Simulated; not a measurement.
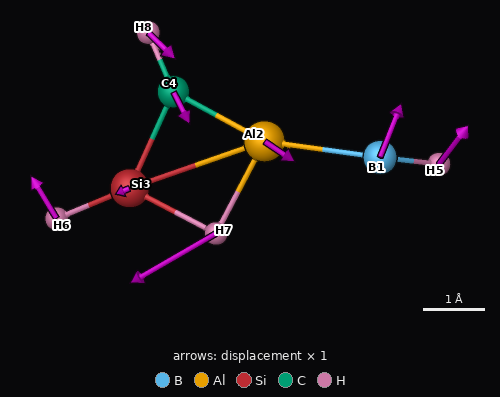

This is a relaxation of CH4AlBSi. The starting structure is drawn; purple arrows show the displacements, at their true length. The two geometries are superimposed by the best rigid fit.

A ball-and-stick model, seen at a tilt.



All numbers below come from RKS PBE-D4/def2-SVP. (force threshold 0.03 eV/Å; at most 250 steps)

Atoms of which element are displaced furthest, and by how much?

Hydrogen: up to 1.75 Å, against 1.05 Å for boron.

Describe the change and its energy.

Over 19 accepted moves (20 points after the start) the energy falls by 127.7 kJ/mol. The largest force component goes from 2.3 to 0.01 eV/Å. The line search rejected the trial step at point 12 of the run, counted from 0. The largest move after the best rigid fit is that of H7, 1.75 Å. By element the largest moves are H 1.75 Å, B 1.05 Å, Al 0.63 Å, C 0.63 Å, Si 0.27 Å. Some distances before and after: Al2–H7 1.742 → 3.499 Å, Al2–Si3 2.533 → 3.180 Å, Si3–H7 1.732 → 1.499 Å, Al2–C4 1.840 → 1.937 Å. Bonds break, among them: Al2–H7 (1.74 → 3.50 Å). Bond angles that change, for instance: C4–Si3–H7 89.9° → 121.1°, Al2–C4–Si3 89.2° → 120.1°, B1–Al2–C4 160.9° → 132.5°. Among other motions, groups turn about B1–Al2 by about 90°. The run took 35 s on 2 threads of Arm Neoverse V1, with other jobs on the host.
